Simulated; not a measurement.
## GeSi: Wannier-function calculation

- system: GeSi (Pm-3m, 2 atoms in the cell)
- method: maximally localised Wannier functions of PBE bands, plane waves, PAW, no spin polarisation

The structure was built on a prototype by a generator. The geometry comes from this level: r2SCAN. It belongs to a series of runs on one base structure; here: anion s p. Figures and captions count atoms from 1; the log counts them from 0 in places.

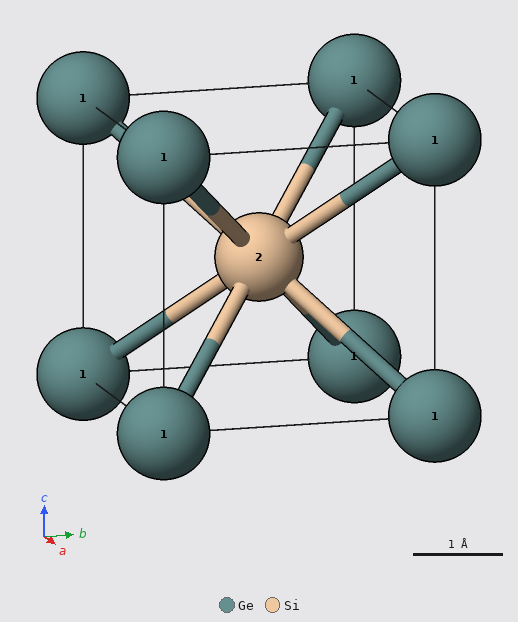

Fig. 1: The input geometry (ball-and-stick view of the cell of the calculation, seen slightly off an axis; atoms are numbered from 1 in the order of the input). Near neighbours in the crystal (not all of them lie inside the picture): Ge has 8 Si at 2.78 Å; Si has 8 Ge at 2.78 Å.

Input file
```yaml
crystal:
  lattice:
    - [3.210150632, 0.0, 0.0]
    - [0.0, 3.210150632, 0.0]
    - [0.0, 0.0, 3.210150632]
  atoms:
    - { symbol: Ge, position: [0.0, 0.0, 0.0] }
    - { symbol: Si, position: [0.5, 0.5, 0.5] }
kpoints:
  mp_grid: { grid: [6, 6, 6] }
  band_path:
    path:
      - [[0.0, 0.0, 0.0], [8.174920793373e-50, 0.5, -2.031911459181e-67], [0.5, 0.5, -2.199816749705e-34], [0.0, 0.0, 0.0], [0.5, 0.5, 0.5], [8.174920793373e-50, 0.5, -2.031911459181e-67]]
      - [[0.5, 0.5, 0.5], [0.5, 0.5, -2.199816749705e-34]]
    npoints: 10
hamiltonian:
  xc: pbe
scf:
  occupations: { method: fermi_dirac, width: 0.02 }
  n_extra_bands: 6
output:
  forces: false
  stress: false
  eigenvalues: true
  wannier:
    kmesh: [6, 6, 6]
    projections: [{ species: Ge, l: s, shell: 4 }, { species: Ge, l: p, shell: 4 }]
    minimise: true
    write_hr: true
    conv_tol: 1.0e-08
    max_iter: 3000
  write_density: true
  write_potential: true
  elf: true
  volumetric_format: npy
```

File wannier.win
```
! dft wannier90 interface
! projections by site (counted from 0) and shell: 0 4S, 0 4P
! states of the run's bands (counted from 1): combinations of 6-11
! their least projectability: 0.5356
num_bands = 4
num_wann  = 4
num_iter  = 2000
conv_tol = 1e-8
conv_window = 5
guiding_centres = true
write_hr = true

begin unit_cell_cart
Ang
              3.210150632                      0.0                      0.0
                      0.0              3.210150632                      0.0
                      0.0                      0.0              3.210150632
end unit_cell_cart

begin atoms_frac
Ge                       0.0                      0.0                      0.0
Si                       0.5                      0.5                      0.5
end atoms_frac

mp_grid = 6 6 6
```

Machine: 4 threads of Arm Neoverse V1, 24 GiB of memory available, shared host.

Launch command:
```bash
dft run input.yaml --threads 4 --pin off --max-ram 3686MiB --backend cpu --events-out ev --progress --plain --runs-dir out
```

Log
```
scf.n_extra_bands = 6 over 9 filled bands (N_el = 18.0): the run solves 15 bands
Engine: dft, aarch64-unknown-linux-gnu
Pseudopotentials: kind: paw
Pseudopotential: Ge, paw, valence charge 14, recommended cutoff 420 eV (normal), Ge.paw
Pseudopotential: Si, paw, valence charge 4, recommended cutoff 420 eV (normal), Si.paw
Functional definition: PBE
  parameter kappa = 0.804
  parameter beta = 0.06672455060314922
  exchange = pbe_x(kappa = kappa, mu = beta*pi^2/3)
  correlation = pbe_c(beta = beta)
Crystal: 2 atoms, lattice volume = 33.081 Å³
Basis set: ecut = 420 eV, 619 PW (Γ)
Bands: 15, of which v1, the nominal top of the filled ones, is band 9 counted from 1 (8 counted from 0)
Symmetry: 48 space group operations
Space group: Pm-3m (ITA 221), of the structure as read, at distance tolerance 3.2e-5 Å
k-points: 20 of 216
Non-local potential: Ge, projectors of the file, l = 0: 2, l = 1: 2, l = 2: 3, l = 3: 1
Non-local potential: Si, projectors of the file, l = 0: 2, l = 1: 2, l = 2: 2
PAW form: soft (Blöchl's): semilocal exchange-correlation on the pseudo side does not see the compensation charge
PAW one-centre angular grid: Ge, 590 points (default); XC on 64 Gauss nodes
PAW one-centre angular grid: Si, 110 points (default); XC on 64 Gauss nodes
Initial density: superposition of atomic densities (neutral atoms: chi_scale 0, normalization atom), corrected by the library's trained network
Initial wavefunctions: pseudopotential atomic-orbital guess
Functional: x = pbe(κ = 0.804, μ = 0.2195149727645171), c = pbe(β = 0.06672455060314922)
SCF iter   1: F=—  HF=-4929.788674 eV  |F-HF|=—  |Δ(HF+E_count)|=         —  Δρ=1.11e-3  dr2=2.13e-4  ethr=1.77e-3  ⟨swp⟩=5.8  Hψ=1685  notcnv=0
preconditioner: auto → none  [insulator: Δε(μ)=0.089 eV  Ē_g=22.349 eV  σ=0.020 eV  W_gap=0.60  n_scr=6 (ndim 8)  ℏωp=27.4 eV  f_vac=0.000  D(μ)=2.37/eV (n_scr^D=26)  ε∞_Penn≈2.5]
SCF iter   2: F=—  HF=-4929.788597 eV  |F-HF|=—  |Δ(HF+E_count)|=   7.72e-5  Δρ=7.28e-4  dr2=6.14e-5  ethr=1.18e-6  ⟨swp⟩=2.0  Hψ=683  notcnv=0  defer=6
SCF iter   3: F=—  HF=-4929.788608 eV  |F-HF|=—  |Δ(HF+E_count)|=   1.12e-5  Δρ=3.26e-4  dr2=1.24e-5  ethr=3.41e-7  ⟨swp⟩=2.3  Hψ=436  notcnv=0  defer=6
SCF iter   4: F=—  HF=-4929.788625 eV  |F-HF|=—  |Δ(HF+E_count)|=   1.73e-5  Δρ=9.11e-5  dr2=1.47e-6  ethr=6.90e-8  ⟨swp⟩=2.3  Hψ=339  notcnv=0  defer=6
SCF iter   5: F=—  HF=-4929.788626 eV  |F-HF|=—  |Δ(HF+E_count)|=   1.32e-6  Δρ=2.92e-5  dr2=1.18e-7  ethr=8.19e-9  ⟨swp⟩=1.9  Hψ=346  notcnv=0  defer=6
SCF iter   6: F=-4929.788626 eV  HF=-4929.788626 eV  |F-HF|=5.66e-10  |Δ(HF+E_count)|=   1.36e-7  Δρ=2.31e-6  dr2=6.08e-10  ethr=5.56e-10  ⟨swp⟩=4.3  Hψ=863  notcnv=0
SCF 1 converged in 6 iterations: F = -4929.788626 eV  dr2 = 6.08e-10
  greatest PAW one-centre occupation: 0.998 electrons in one spin orbital (limit 2), on the Ge atom at site 0 (counted from 0), in its partial waves of l = 2
```

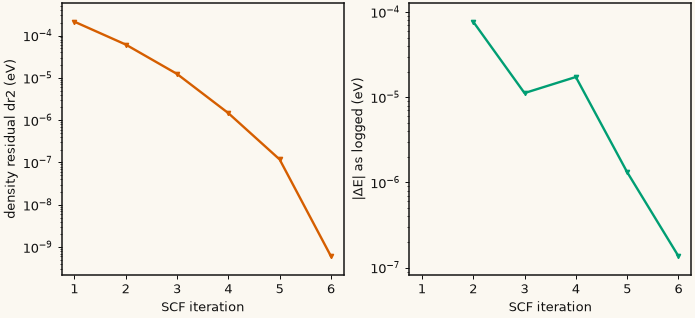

Fig. 2: Convergence of the self-consistent field: density residual dr2 and size of the energy change against the SCF iteration. The residual falls at every step.

```
NSCF: frozen V_eff on 62 k-points
NSCF: frozen V_eff on 23 k-points
the Wannier pass solved 23 of the 216 points of its mesh, and has the states at the others by symmetry: states obtained by the crystal's operations at points that were solved too leave a residual of 2.28e-13 eV (read by the count's bands and the next), within 4.76e-6 eV
NSCF: frozen V_eff on 23 k-points
the Wannier pass solved 23 of the 216 points of its mesh, and has the states at the others by symmetry: states obtained by the crystal's operations at points that were solved too leave a residual of 2.20e-13 eV (read by the count's bands and the next), within 4.76e-6 eV
SCF converged after 6 iterations
Free energy (F): -4929.788626 eV
Harris-Foulkes:  -4929.788626 eV  (|F-HF|=5.66e-10)
Internal energy: -4929.785756 eV  (E = F + TS)
E sigma→0 (E₀):  -4929.787191 eV
Entropy (-TS):   -0.002871 eV (-1.435 meV/atom)
Fermi energy:    10.825408 eV
--- Per-component energies (eV) ---
  E_band       = -91.387414
  E_kinetic    = 150.702827
  E_local      = -2359.990585  (includes V_loc(G=0)·N_el)
  E_nonlocal   = 441.706316
  E_hartree    = 1048.667175
  E_xc         = -131.711574
  E_vxc        = -112.447917  (∫ρ·V_xc dr)
  E_paw        = -2528.638084  (= ΣΔE_a)
  E_vpaw       = -308.692265  (= ΣTr[D̂ρ^β])
  E_aug_tail   = 0.000267  (compensation charges beyond the density's cutoff)
  E_ewald      = -1550.522098
  E_smearing   = -0.002871  (= −TS)
  E_closure    = -0.000000  (closes the sum)
  Σ components = -4929.788626   (vs F -4929.788626, Δ=0.00e0)
--- Band table (eV; the first three rows and the last of 20) ---
  k-point 0: bands = ["-13.6394", "-13.6394", "-13.5927", "-13.5927", "-13.5927", "-2.7178", "10.2111", "10.5132", "10.5132", "10.5132", "14.4299", "14.4299", "21.3048", "21.3048", "21.3048"]
  k-point 1: bands = ["-13.6386", "-13.6274", "-13.5969", "-13.5969", "-13.5922", "-2.3201", "7.0027", "10.9032", "10.9032", "11.7638", "14.7984", "17.4064", "19.3922", "19.3922", "19.7854"]
  k-point 2: bands = ["-13.6370", "-13.6054", "-13.6054", "-13.6034", "-13.5913", "-1.1317", "3.6306", "12.0603", "12.0603", "12.9326", "15.8721", "16.4747", "16.4747", "17.1395", "20.8837"]
  k-point 19: bands = ["-13.6298", "-13.6298", "-13.6298", "-13.5613", "-13.5613", "5.7624", "6.8855", "8.5463", "8.5463", "8.5463", "8.8465", "8.8465", "8.8465", "30.6087", "30.6087"]
Wannier search: line search 1 of at most 3000: gauge-dependent spread (as the search counts it) 3.3261717 Å², largest recent change 7.0e-1 Å² and fall left 1.1e-2 Å² against conv_tol 1.0e-8 Å², 0 stops escaped
```

File wannier.spreads.toml
```
omega_i_ang2 = 11.382799866632055
omega_d_ang2 = 0.0044283455679917285
omega_od_ang2 = 2.3673168326031617
omega_total_ang2 = 13.754545044803208
least_projectability = 0.5356128572305022
b_vectors_match_mmn = true
n_iter = 61
converged = true
rejected_fitted_steps = 0

[[wannier]]
r = [-0.3995486273721413, -0.39928671809419414, -0.3994093687426035]
spread = 3.083980820940955

[[wannier]]
r = [0.5934702489488789, -0.09522427468042928, -0.0951858179208093]
spread = 3.556685985306897

[[wannier]]
r = [-0.09511005549148478, -0.09512629490257793, 0.5934521767745339]
spread = 3.556855492640665

[[wannier]]
r = [-0.09502165913695206, 0.593430767499934, -0.09506557896775152]
spread = 3.557022745914659

[[curvature_check]]
after_line_search = 10
omega_tilde_before_ang2 = 3.303799721270264
krylov_steps = 28
lowest_ritz_value_ang2 = -2.715978168702671
residual_ang2 = 1.1606037798420785e-8
settled = true
first_negative_step = 3
curvature_along_ang2 = -2.7159781687407474
angle_rad = 0.9955694953139649
omega_tilde_after_ang2 = 2.520018373076369
outcome = "escaped"

[[curvature_check]]
after_line_search = 61
omega_tilde_before_ang2 = 2.3717451781711536
krylov_steps = 29
lowest_ritz_value_ang2 = 0.11739821959375688
residual_ang2 = 7.37603493744962e-10
settled = true
outcome = "no-negative-curvature"
```

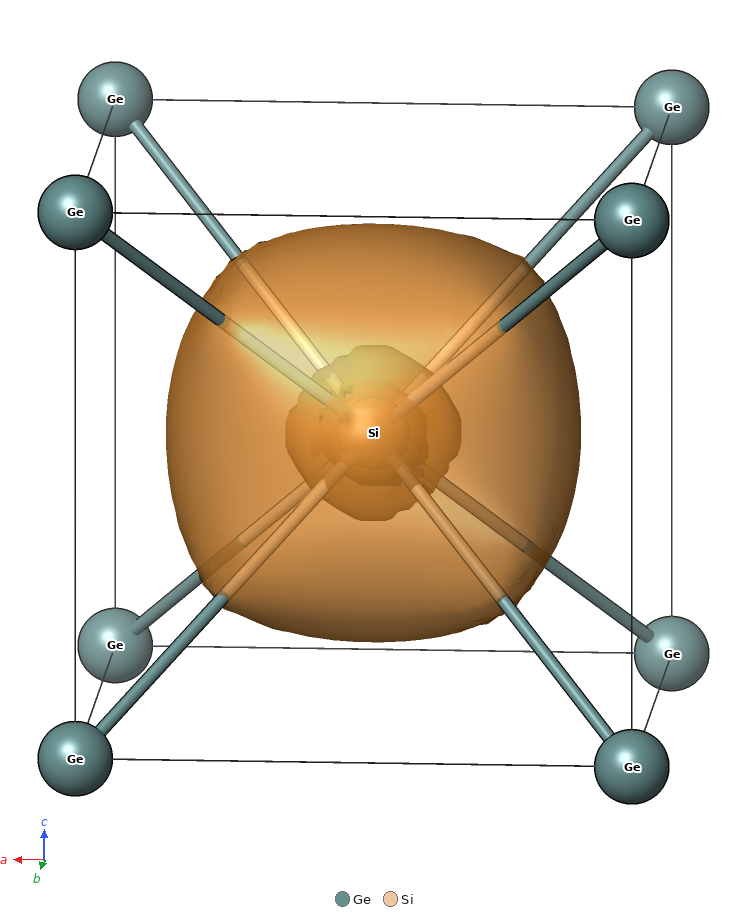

Fig. 3: Isosurface of the electron localisation function at 0.5 (orange), seen at an oblique angle. Only the valence region is drawn (cores and ρ < 0.01 e/Å³ removed). Sticks mark near contacts. The outline is the cell set on symmetry axes. Profiles from the grid: Si–Ge (2.78 Å): the ELF is about 0.50 at the midpoint. The fields are those of the smooth PAW valence density.

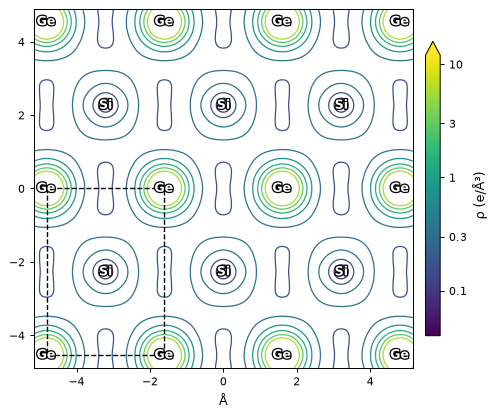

Fig. 4: Valence electron density on the (101) plane of the conventional cell. The section cuts through Ge and Si sites. Si–Ge (2.78 Å): ρ at the midpoint is about 0.26 e/Å³. Away from the nuclei the density in this plane falls to 0.14 e/Å³ at its lowest.

Key numbers

```csv
quantity,value
outcome,converged
space group (tolerance 0.01 Å),Pm-3m (221)
electrons treated,18
free energy,−4929.7886 eV
total spread of the Wannier functions,13.755 Å²
Fermi energy,10.825 eV
band gap,none (metallic)
wall time,1.3 s (CPU time 4.1 s)
peak memory,0.3 GiB
```

Warnings of the run: the eigensolver left some states unconverged.
